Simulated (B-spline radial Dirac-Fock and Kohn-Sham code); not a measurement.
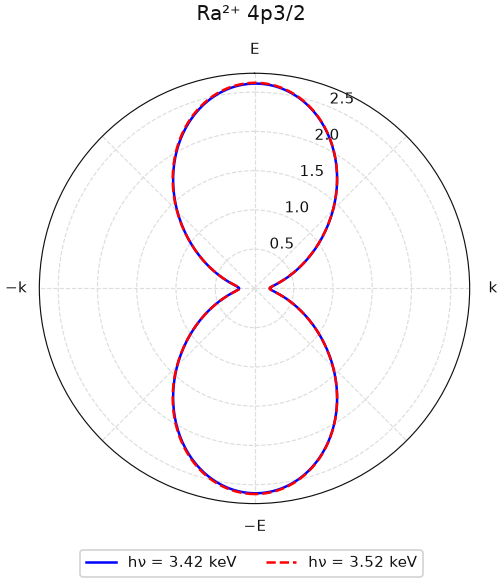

**Figure.** Angular distribution of photoelectrons from N3 (4p3/2) in the plane of the polarisation E (up) and the photon direction k (right), relative to an isotropic one. The figure is for Ra²⁺. Computed with a radial B-spline solver: a Dirac–Hartree–Slater potential; 1 + βP₂(cos θ) + (δ + γ cos²θ) sin θ cos φ with E1 and E1–E2 terms.

What can be read from it?

At 3.42 keV, β = 1.609, γ = 0.034 and δ = 0.000. At 3.52 keV, β = 1.619, γ = 0.021 and δ = 0.001. At 3.52 keV the emission 45° forward of E is 1.0 times that 45° backward, and the lobe peaks 0° from E.
